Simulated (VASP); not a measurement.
# Ag: surface energy and work function by face, part 3 of 4

How do surface energy, work function and relaxation of Ag depend on the face?

VASP 6.6.1; PBE; plane waves and PAW (Ag).

So far. Step 4 (Relaxing the slab, 7 atoms, face Ag(111)): The run ended after 2 ionic steps, 0.000 eV below its first step, once the forces on the free atoms met EDIFFG = -0.03. Step 5 (Potential and states of the slab, 7 atoms, face Ag(111)): The vacuum level lies 4.49 eV above the Fermi level at the upper face; both faces agree, as the slab has next to no dipole.

### Step 6. Relaxing the slab, 7 atoms, face Ag(100)

INCAR

```
SYSTEM = Ag
PREC = Normal
ENCUT = 320
EDIFF = 1E-05
NELM = 120
ISMEAR = 1
SIGMA = 0.15
LREAL = .FALSE.
ALGO = Fast
GGA = PE
NBANDS = 47
LASPH = .TRUE.
LORBIT = 11
LWAVE = .FALSE.
LCHARG = .FALSE.
KPAR = 4
IBRION = 2
NSW = 40
ISIF = 2
EDIFFG = -0.03
POTIM = 0.4
MAXMIX = 40
```

POSCAR

```
Ag
1.0
    2.9285399279      0.0000000000      0.0000000000
    0.0000000000      2.9285399279      0.0000000000
    0.0000000000      0.0000000000     27.4247426520
Ag
7
Direct
    0.0000000000      0.0000000000      0.2734756700
    0.5000000000      0.5000000000      0.3489837800
    0.0000000000      0.0000000000      0.4244918900
    0.5000000000      0.5000000000      0.5000000000
    0.0000000000      0.0000000000      0.5755081100
    0.5000000000      0.5000000000      0.6510162200
    0.0000000000      0.0000000000      0.7265243300
```

KPOINTS

```
Automatic mesh
0
Gamma
10 10 1
0 0 0
```

PAW data sets: Ag (PBE family, release 64).

Command:

```sh
> mpirun -np 4 vasp_std
```

What it wrote:

```text
[... set-up lines as in an earlier step ...]
 entering main loop
       N       E                     dE             d eps       ncg     rms          rms(c)
DAV:   1     0.383270839078E+03    0.38327E+03   -0.29003E+04  2030   0.100E+03
DAV:   2    -0.854703144661E+01   -0.39182E+03   -0.37106E+03  2183   0.263E+02
DAV:   3    -0.195686223855E+02   -0.11022E+02   -0.10864E+02  2206   0.459E+01
DAV:   4    -0.197013613873E+02   -0.13274E+00   -0.13269E+00  2294   0.503E+00
DAV:   5    -0.197038779043E+02   -0.25165E-02   -0.25163E-02  2287   0.674E-01    0.115E+01
RMM:   6    -0.182318678242E+02    0.14720E+01   -0.51592E+00  1974   0.121E+01    0.757E+00
RMM:   7    -0.182021009057E+02    0.29767E-01   -0.32178E-01  1982   0.224E+00    0.447E+00
RMM:   8    -0.182691460671E+02   -0.67045E-01   -0.14346E-01  1983   0.158E+00    0.127E+00
RMM:   9    -0.181797592251E+02    0.89387E-01   -0.58192E-02  1985   0.964E-01    0.178E-01
RMM:  10    -0.181794247697E+02    0.33446E-03   -0.27907E-03  1990   0.224E-01    0.600E-02
RMM:  11    -0.181794230067E+02    0.17630E-05   -0.42152E-04  1991   0.830E-02    0.378E-02
RMM:  12    -0.181794386650E+02   -0.15658E-04   -0.11536E-04  1842   0.467E-02    0.144E-02
RMM:  13    -0.181794828839E+02   -0.44219E-04   -0.32642E-05  1302   0.221E-02    0.914E-03
RMM:  14    -0.181795399864E+02   -0.57102E-04   -0.14450E-05  1211   0.130E-02    0.577E-03
RMM:  15    -0.181795788793E+02   -0.38893E-04   -0.73079E-06  1090   0.752E-03    0.204E-03
RMM:  16    -0.181795986837E+02   -0.19804E-04   -0.39201E-06   899   0.522E-03    0.145E-03
RMM:  17    -0.181796129498E+02   -0.14266E-04   -0.16311E-06   717   0.415E-03    0.822E-04
RMM:  18    -0.181796209713E+02   -0.80216E-05   -0.19904E-07   362   0.284E-03
   1 F= -.18179621E+02 E0= -.18178964E+02  d E =-.181796E+02
 curvature:   0.00 expect dE= 0.000E+00 dE for cont linesearch  0.000E+00
 trial: gam= 0.00000 g(F)=  0.113E-02 g(S)=  0.000E+00 ort = 0.000E+00 (trialstep = 0.100E+01)
 search vector abs. value=  0.113E-02
 bond charge predicted
       N       E                     dE             d eps       ncg     rms          rms(c)
DAV:   1    -0.181804961131E+02   -0.88316E-03   -0.30339E-01  2100   0.224E+00    0.368E-02
RMM:   2    -0.181806309006E+02   -0.13479E-03   -0.14093E-03  1982   0.249E-01    0.281E-02
RMM:   3    -0.181806420720E+02   -0.11171E-04   -0.14620E-04  1905   0.804E-02    0.129E-02
RMM:   4    -0.181806481642E+02   -0.60923E-05   -0.27225E-05  1219   0.317E-02
   2 F= -.18180648E+02 E0= -.18180005E+02  d E =-.102719E-02
[... from here on, the cycles between the ionic steps are left out ...]
   3 F= -.18181213E+02 E0= -.18180576E+02  d E =-.159160E-02
   4 F= -.18181991E+02 E0= -.18181369E+02  d E =-.236984E-02
   5 F= -.18182108E+02 E0= -.18181509E+02  d E =-.248749E-02
   6 F= -.18182214E+02 E0= -.18181599E+02  d E =-.259285E-02
   7 F= -.18182291E+02 E0= -.18181684E+02  d E =-.266961E-02
   8 F= -.18182294E+02 E0= -.18181685E+02  d E =-.267284E-02
   9 F= -.18182296E+02 E0= -.18181687E+02  d E =-.267454E-02
 curvature:  -0.62 expect dE=-0.104E-03 dE for cont linesearch -0.139E-05
 ZBRENT: accuracy reached
 trial: gam= 0.19169 g(F)=  0.167E-03 g(S)=  0.000E+00 ort =-0.502E-04 (trialstep = 0.173E+01)
 search vector abs. value=  0.190E-03
 bond charge predicted
       N       E                     dE             d eps       ncg     rms          rms(c)
DAV:   1    -0.181824677693E+02   -0.17439E-03   -0.15147E-01  1974   0.154E+00    0.255E-02
RMM:   2    -0.181825188007E+02   -0.51031E-04   -0.64443E-04  1962   0.165E-01    0.196E-02
RMM:   3    -0.181825408120E+02   -0.22011E-04   -0.84941E-05  1783   0.534E-02    0.235E-02
RMM:   4    -0.181825581352E+02   -0.17323E-04   -0.37779E-05  1467   0.318E-02    0.437E-02
RMM:   5    -0.181825964714E+02   -0.38336E-04   -0.49106E-05  1682   0.319E-02    0.636E-02
RMM:   6    -0.181825975131E+02   -0.10417E-05   -0.47509E-06  1071   0.121E-02
  10 F= -.18182598E+02 E0= -.18182030E+02  d E =-.301999E-03
 trial-energy change:   -0.000302  1 .order   -0.000237   -0.000273   -0.000200
 step:   6.4988(harm=  6.4988)  dis= 0.01231  next Energy=   -18.182807 (dE=-0.512E-03)
 reached required accuracy - stopping structural energy minimisation
```

It took 41 s on 4 MPI ranks of Intel Xeon 6975P-C (Granite Rapids), shared host; peak memory 0.83 GiB; 2.6 min of CPU time.

Parts of OUTCAR (step 6):

```text
   k-points           NKPTS =     21   k-points in BZ     NKDIM =     21   number of bands    NBANDS=     47

   ENCUT  =  320.0 eV  23.52 Ry    4.85 a.u.   4.27  4.27 40.00*2*pi/ulx,y,z

   NELECT =      77.0000    total number of electrons

 E-fermi :   2.1301

 k-point     1 :       0.0000    0.0000    0.0000
  band No.  band energies     occupation
    ...
     37      -0.8098      2.00000
     38      -0.6644      2.00000
     39      -0.6644      2.00000
     40      -0.2216      2.00000
     41       1.3310      2.00000
     42       2.8544     -0.00000
     43       3.6570     -0.00000
     44       6.1877      0.00000
     45       6.6360      0.00000
     46       7.5605      0.00000
    ...

  Total       -1.5710539     -1.5710539     -0.2970939      0.0000000      0.0000000     -0.0000000
  in kB      -10.7017996    -10.7017996     -2.0237620      0.0000000      0.0000000     -0.0000000
  external PRESSURE =      -7.8091204 kB  Pullay stress =       0.0000000 kB

 POSITION                                       TOTAL-FORCE (eV/Angst)
 -----------------------------------------------------------------------------------
      0.00000      2.92854      7.51140         0.000000     -0.000000     -0.011952
      1.46427      1.46427      9.55282        -0.000000      0.000000     -0.000867
      0.00000      0.00000     11.63223         0.000000     -0.000000     -0.029888
      1.46427      1.46427     13.71237         0.000000      0.000000      0.000000
      2.92854      0.00000     15.79251        -0.000000     -0.000000      0.029888
      1.46427      1.46427     17.87192         0.000000      0.000000      0.000867
      2.92854      2.92854     19.91334        -0.000000      0.000000      0.011952
 -----------------------------------------------------------------------------------
    total drift:                                0.000000      0.000000     -0.000000

  FREE ENERGIE OF THE ION-ELECTRON SYSTEM (eV)
  ---------------------------------------------------
  free  energy   TOTEN  =       -18.1825975131 eV

  energy  without entropy=      -18.1808939563  energy(sigma->0) =      -18.18202966

[... 1 part as in an earlier step ...]

[... 15 further parts left out ...]
```

CONTCAR:

```
Ag
   1.00000000000000
     2.9285399279000002    0.0000000000000000    0.0000000000000000
     0.0000000000000000    2.9285399279000002    0.0000000000000000
     0.0000000000000000    0.0000000000000000   27.4247426519999991
  Ag
     7
Direct
     0.0000000000000000    1.0000000000000000    0.2738913874747239
     0.5000000000000000    0.5000000000000000    0.3483285120029990
     0.0000000000000000    0.0000000000000000    0.4241508738573076
     0.5000000000000000    0.5000000000000000    0.5000000000000000
     1.0000000000000000    0.0000000000000000    0.5758491261426926
     0.5000000000000000    0.5000000000000000    0.6516714879970010
     1.0000000000000000    1.0000000000000000    0.7261086125252761
```

The run keeps the 16 symmetry operations of its start, so it cannot find a distortion of lower symmetry.

The steps of the relaxation:

| step | energy less that of the first step (eV) | largest force (eV/Å) |
| --- | --- | --- |
| 1 | 0.0000 | 0.0973 |
| 2 | -0.0010 | 0.0644 |
| 3 | -0.0016 | 0.0426 |
| 4 | -0.0024 | 0.0349 |
| 5 | -0.0025 | 0.0525 |
| 6 | -0.0026 | 0.0465 |
| 7 | -0.0027 | 0.0413 |
| 8 | -0.0027 | 0.0469 |
| 9 | -0.0027 | 0.0426 |
| 10 | -0.0030 | 0.0299 |

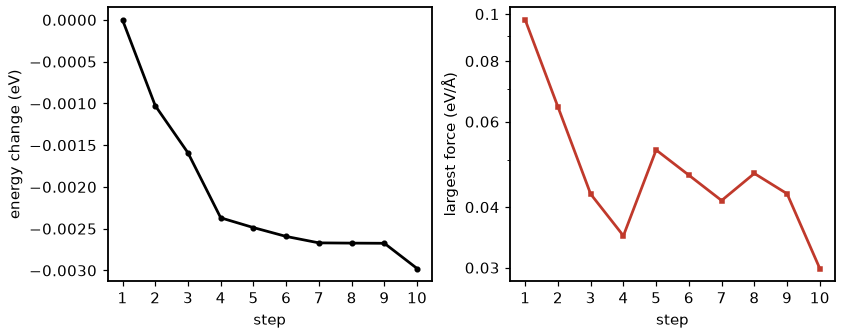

Energy and largest force along the relaxation.

The atoms that moved most (Å):

| atom | dx | dy | dz | length |
| --- | --- | --- | --- | --- |
| Ag2 | 0.000 | 0.000 | -0.018 | 0.018 |
| Ag6 | 0.000 | 0.000 | 0.018 | 0.018 |
| Ag7 | 0.000 | 0.000 | -0.011 | 0.011 |
| Ag1 | 0.000 | 0.000 | 0.011 | 0.011 |
| Ag5 | 0.000 | 0.000 | 0.009 | 0.009 |
| Ag3 | 0.000 | 0.000 | -0.009 | 0.009 |

Final coordinates:

```cif
data_structure
_symmetry_space_group_name_H-M 'P 1'
_symmetry_Int_Tables_number 1
_cell_length_a 2.9285
_cell_length_b 2.9285
_cell_length_c 27.4247
_cell_angle_alpha 90.000
_cell_angle_beta 90.000
_cell_angle_gamma 90.000
_cell_volume 235.20
loop_
_atom_site_label
_atom_site_type_symbol
_atom_site_fract_x
_atom_site_fract_y
_atom_site_fract_z
_atom_site_occupancy
Ag1 Ag 0.00000 0.00000 0.27389 1
Ag2 Ag 0.50000 0.50000 0.34833 1
Ag3 Ag 0.00000 0.00000 0.42415 1
Ag4 Ag 0.50000 0.50000 0.50000 1
Ag5 Ag 0.00000 0.00000 0.57585 1
Ag6 Ag 0.50000 0.50000 0.65167 1
Ag7 Ag 0.00000 0.00000 0.72611 1
```

This step gave:

- electronic cycles: 54
- free energy (TOTEN): -18.18 eV
- energy at zero smearing: -18.18 eV
- Fermi energy: 2.130 eV

The run ended after 10 ionic steps, 0.003 eV below its first step, once the forces on the free atoms met EDIFFG = -0.03.

### Step 7. Potential and states of the slab, 7 atoms, face Ag(100)

INCAR

```
SYSTEM = Ag
PREC = Normal
ENCUT = 320
EDIFF = 1E-06
NELM = 120
ISMEAR = 1
SIGMA = 0.15
LREAL = .FALSE.
ALGO = Fast
GGA = PE
NBANDS = 47
LASPH = .TRUE.
LORBIT = 11
LWAVE = .FALSE.
LCHARG = .TRUE.
KPAR = 4
IDIPOL = 3
LDIPOL = .TRUE.
DIPOL = 0.5 0.5 0.5
LVHAR = .TRUE.
LVACPOTAV = .TRUE.
NEDOS = 1500
```

POSCAR

```
Ag
1.0
    2.9285399279      0.0000000000      0.0000000000
    0.0000000000      2.9285399279      0.0000000000
    0.0000000000      0.0000000000     27.4247426520
Ag
7
Direct
    0.0000000000      0.0000000000      0.2738913875
    0.5000000000      0.5000000000      0.3483285120
    0.0000000000      0.0000000000      0.4241508739
    0.5000000000      0.5000000000      0.5000000000
    0.0000000000      0.0000000000      0.5758491261
    0.5000000000      0.5000000000      0.6516714880
    0.0000000000      0.0000000000      0.7261086125
```

KPOINTS is that of step 6.

Command:

```sh
> mpirun -np 4 vasp_std
```

What it wrote:

```text
[... set-up lines as in an earlier step ...]
 entering main loop
       N       E                     dE             d eps       ncg     rms          rms(c)
DAV:   1     0.383193759248E+03    0.38319E+03   -0.29011E+04  2038   0.100E+03
DAV:   2    -0.860486637901E+01   -0.39180E+03   -0.37105E+03  2176   0.263E+02
DAV:   3    -0.195755690602E+02   -0.10971E+02   -0.10816E+02  2227   0.458E+01
DAV:   4    -0.197100913075E+02   -0.13452E+00   -0.13448E+00  2294   0.505E+00
DAV:   5    -0.197126634625E+02   -0.25722E-02   -0.25720E-02  2267   0.681E-01    0.115E+01
RMM:   6    -0.182362129628E+02    0.14765E+01   -0.51665E+00  2007   0.122E+01    0.760E+00
RMM:   7    -0.182072085211E+02    0.29004E-01   -0.32866E-01  2039   0.227E+00    0.448E+00
RMM:   8    -0.182896288148E+02   -0.82420E-01   -0.16523E-01  2219   0.167E+00    0.135E+00
RMM:   9    -0.181827547056E+02    0.10687E+00   -0.69168E-02  2209   0.104E+00    0.179E-01
RMM:  10    -0.181823248137E+02    0.42989E-03   -0.31654E-03  2161   0.235E-01    0.618E-02
RMM:  11    -0.181823230884E+02    0.17252E-05   -0.47906E-04  2190   0.887E-02    0.378E-02
RMM:  12    -0.181823387754E+02   -0.15687E-04   -0.12505E-04  2200   0.484E-02    0.162E-02
RMM:  13    -0.181823826690E+02   -0.43894E-04   -0.35717E-05  2175   0.234E-02    0.929E-03
RMM:  14    -0.181824354648E+02   -0.52796E-04   -0.14133E-05  1973   0.132E-02    0.551E-03
RMM:  15    -0.181824794565E+02   -0.43992E-04   -0.87747E-06  1743   0.836E-03    0.214E-03
RMM:  16    -0.181824973920E+02   -0.17935E-04   -0.32400E-06  1505   0.472E-03    0.141E-03
RMM:  17    -0.181825101845E+02   -0.12792E-04   -0.16548E-06  1428   0.322E-03    0.920E-04
RMM:  18    -0.181825207941E+02   -0.10610E-04   -0.43373E-07  1307   0.210E-03    0.791E-04
RMM:  19    -0.181825299434E+02   -0.91492E-05   -0.17685E-07   874   0.137E-03    0.343E-04
RMM:  20    -0.181825325128E+02   -0.25694E-05   -0.61515E-08   662   0.112E-03    0.217E-04
RMM:  21    -0.181825335675E+02   -0.10548E-05   -0.47912E-08   642   0.104E-03    0.144E-04
RMM:  22    -0.181825336138E+02   -0.46234E-07   -0.14411E-09   313   0.779E-04
 [... a notice as in an earlier step ...]

   1 F= -.18182534E+02 E0= -.18181962E+02  d E =-.171373E-02
```

It took 14 s on 4 MPI ranks; peak memory 0.79 GiB; 52 s of CPU time.

From OUTCAR (step 7):

```text
   NELECT =      77.0000    total number of electrons

 E-fermi :   2.1306

 k-point     1 :       0.0000    0.0000    0.0000
  band No.  band energies     occupation
    ...
     37      -0.8099      2.00000
     38      -0.6644      2.00000
     39      -0.6644      2.00000
     40      -0.2207      2.00000
     41       1.3321      2.00000
     42       2.8542     -0.00000
     43       3.6570     -0.00000
     44       6.1839      0.00000
     45       6.6336      0.00000
     46       7.5588      0.00000
    ...

  Total       -1.5923530     -1.5923530     -0.2985298      0.0000000     -0.0000000     -0.0000000
  in kB      -10.8468859    -10.8468859     -2.0335431      0.0000000     -0.0000000     -0.0000000
  external PRESSURE =      -7.9091050 kB  Pullay stress =       0.0000000 kB

 POSITION                                       TOTAL-FORCE (eV/Angst)
 -----------------------------------------------------------------------------------
      0.00000      0.00000      7.51140        -0.000000     -0.000000     -0.013731
      1.46427      1.46427      9.55282        -0.000000     -0.000000      0.002368
      0.00000      0.00000     11.63223         0.000000     -0.000000     -0.028419
      1.46427      1.46427     13.71237         0.000000     -0.000000      0.000000
      0.00000      0.00000     15.79251         0.000000     -0.000000      0.028419
      1.46427      1.46427     17.87192         0.000000      0.000000     -0.002368
      0.00000      0.00000     19.91334         0.000000     -0.000000      0.013731
 -----------------------------------------------------------------------------------
    total drift:                                0.000000     -0.000000      0.000000

  FREE ENERGIE OF THE ION-ELECTRON SYSTEM (eV)
  ---------------------------------------------------
  free  energy   TOTEN  =       -18.1825336138 eV

  energy  without entropy=      -18.1808198851  energy(sigma->0) =      -18.18196237

 vacuum level on the upper side and lower side of the slab         6.431         6.431

[... 8 parts as in an earlier step ...]

[... 10 further parts left out ...]
```

This step gave:

```
electronic cycles                          : 22
Fermi energy                               : 2.131 eV
vacuum levels                              : 6.474, 6.474 eV
work functions of the upper and lower face : 4.344, 4.344 eV
```

The planar average of the electrostatic potential oscillates, so the rows of the table below give means over windows of 2.06 Å about each position, cut where the curve ends. Its maxima inside the range that stand out by 2 % of the span (Å: eV): 8.6: -0.537, 10.6: -0.182, 12.7: -0.164, 14.7: -0.164, 16.8: -0.182, 18.9: -0.537. Its minima: 7.5: -14.4, 9.6: -14.6, 11.7: -14.5, 13.7: -14.6, 15.8: -14.5, 17.8: -14.6, 19.9: -14.4.

Zero at the Fermi level. Table of planar average of the electrostatic potential by height; means over each step:

| height (Å) | planar average of the electrostatic potential (eV) |
| --- | --- |
| 1.03 | 4.34 |
| 3.09 | 4.34 |
| 5.15 | 4.10 |
| 7.21 | -6.98 |
| 9.27 | -7.97 |
| 11.33 | -7.82 |
| 13.39 | -7.86 |
| 15.45 | -7.82 |
| 17.51 | -7.85 |
| 19.57 | -7.85 |
| 21.63 | 2.96 |
| 23.69 | 4.34 |
| 25.75 | 4.34 |

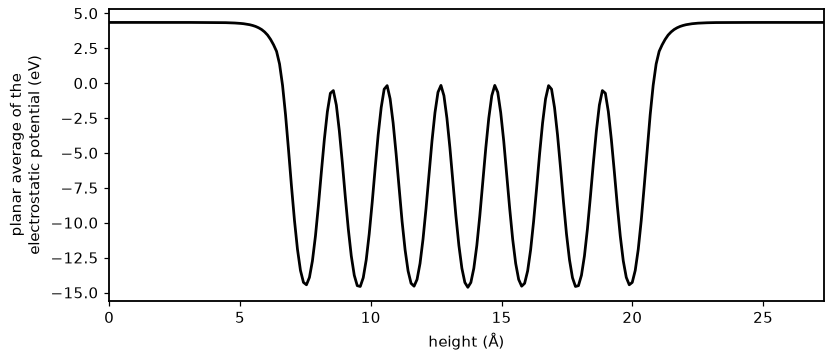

Planar average of the electrostatic potential, plotted against height.

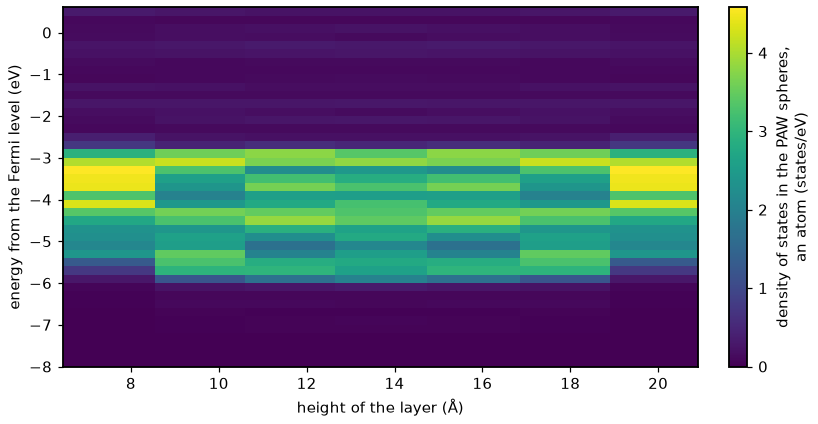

Density of states in the PAW spheres, an atom over height of the layer and energy from the Fermi level.

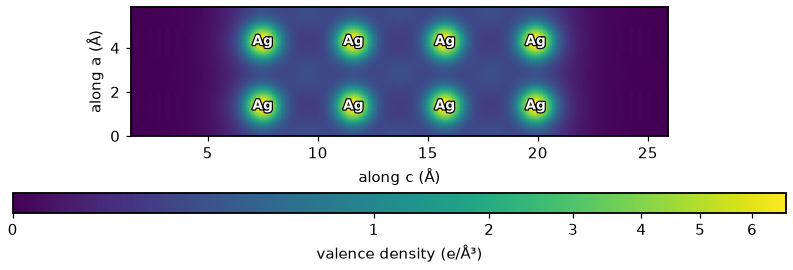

Valence density in the ca plane at fractional y = 0.000, with atoms of Ag within 0.2 Å of it. It is the smooth field of the valence electrons, not physical close to the nuclei. The map starts off the cell's origin, so that atoms lie inside it. The colour scale is stretched toward low values. The far vacuum is left out of the map.

The map of layer states is cut here 0.5 eV above the Fermi level, so it leaves out the states above that.

The vacuum level lies 4.34 eV above the Fermi level at the upper face; both faces agree, as the slab has next to no dipole.

The program found no field-free point at its default tolerance, and its printed vacuum level lies off the flat part of the planar average, by -0.04 eV at the upper face; the levels here are read from the flat part.

On this mesh the fine structure of the density of states is sampling noise, and high empty states may be cut by the number of bands.

[end of part 3 of 4]

[Lines on the potential files, build, host, timing and source positions are cut from VASP's logs without a mark.]

[Logs are printed without paths, hosts, clocks, repeated set-up lines and the standing remarks that a program may print on its own settings, such as how far it seeks lower states.]

[Hosts, paths, dates, database ids (printed as entryN), source tags and the programs' standing remarks are cut or masked in the printed files.]

[Runs that stopped without an error message from VASP are left out.]

[In band tables of VASP the shares of atoms and orbitals are scaled to a sum of 1 inside the atoms' spheres.]
